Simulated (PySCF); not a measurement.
## Electronic structure of HCl···H2O···H2O···H2O (SMILES Cl.O.O.O) in real space

The calculation's input:

```
{"job": {"kind": "inter", "xc": "wB97M-D3(BJ)", "basis": "def2-TZVPD", "pairs": true}, "charge": 0, "multiplicity": 1, "parts": [{"atoms": "0-1", "charge": 0, "multiplicity": 1}, {"atoms": "2-4", "charge": 0, "multiplicity": 1}, {"atoms": "5-7", "charge": 0, "multiplicity": 1}, {"atoms": "8-10", "charge": 0, "multiplicity": 1}]}
Cl    -1.643027     0.474138    -1.269062
H     -1.141444    -0.863613    -1.397545
O     -0.635905    -2.118817    -1.622608
H      0.143731    -2.276177    -1.080589
H     -0.340280    -2.128436    -2.581841
O      0.098517    -1.874688    -4.100912
H     -0.324685    -2.368728    -4.807363
H     -0.093992    -0.919444    -4.268991
O     -0.604788     0.692217    -4.226849
H     -1.003482     0.804640    -3.341238
H     -0.000212     1.430166    -4.338849
```

Launched as:

```sh
OMP_NUM_THREADS=1 python cluster_run.py task.json out
```

Geometry: PBE0-D3(BJ)/def2-SVPD.

Level of theory: PySCF 2.14.0, wB97M-D3(BJ)/def2-TZVPD, SCF density, gas phase.

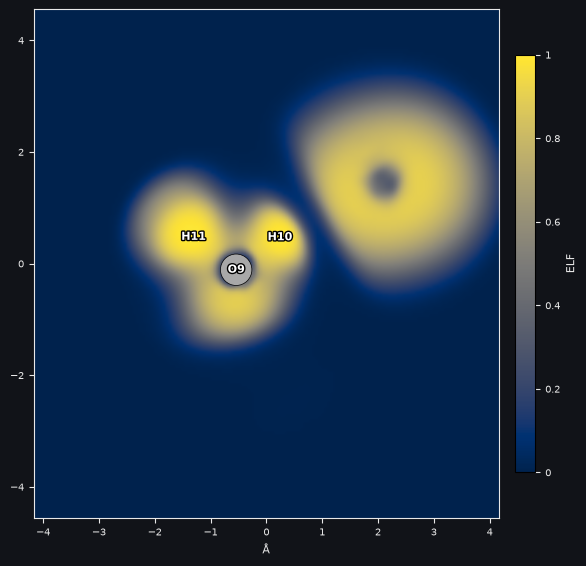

Figure 1. ELF on the plane of atoms H10, O9 and H11. Grey discs cover the atomic cores.

### Read the bonding off the picture.

- Atoms in the plane: O and H.
- O–H (0.98 Å): the ELF climbs to about 1 towards the hydrogen, as it does in any bond to H; a covalent bond by its length.
- The ELF also peaks beside O9 and Cl1, away from the bonds: lone-pair regions.

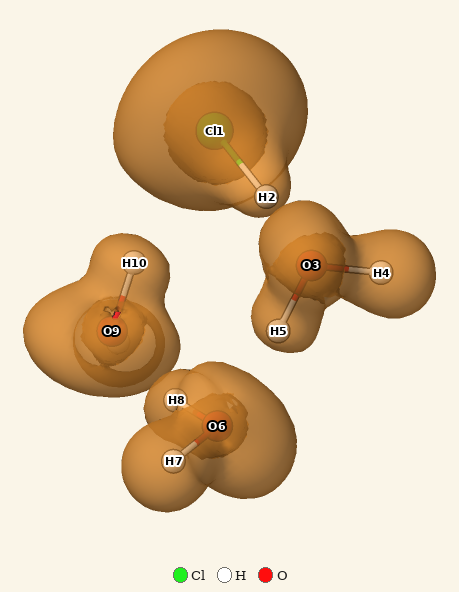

Figure 2. Isosurface of the ELF at 0.75 (orange), seen at an oblique angle. Core shells and regions of very low density are left out.

### Identify the bonds, lone pairs and shells in this picture.

The ELF exceeds this value in one joined region spread over several atoms (Cl, H), in which their bonds and any lone pairs are merged and three joined regions spread over several atoms (H, O), in which their bonds and any lone pairs are merged.


O3···H2 (1.37 Å): the ELF climbs to about 0.90 towards the hydrogen. O–H (0.96 Å): the ELF climbs to about 1 towards the hydrogen (a covalent bond by its length).

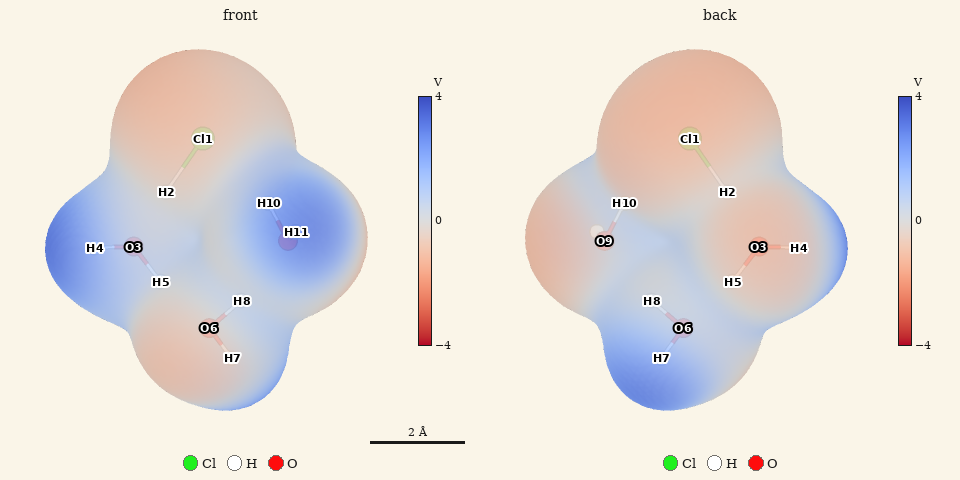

Figure 3. The molecular electrostatic potential painted on the density surface at 0.002 e/bohr³, seen from the front and from behind; the colour scale runs from red (negative) to blue (positive).

### Which sites attract a positive test charge, and which a negative one?

A positive charge is drawn to the negative regions and a negative charge to the positive ones. The most negative region (about −1.2 V) lies over Cl1, the most positive (about +2.9 V) over H4.

### What dipole moment does the calculation give?

Its dipole moment is 3.30 D.

Time and hardware: the PySCF run behind this (11 atoms in its input) took 2.2 min on one thread of Intel Xeon 6975P-C, with a peak memory of 0.84 GiB. The host was shared with other jobs.
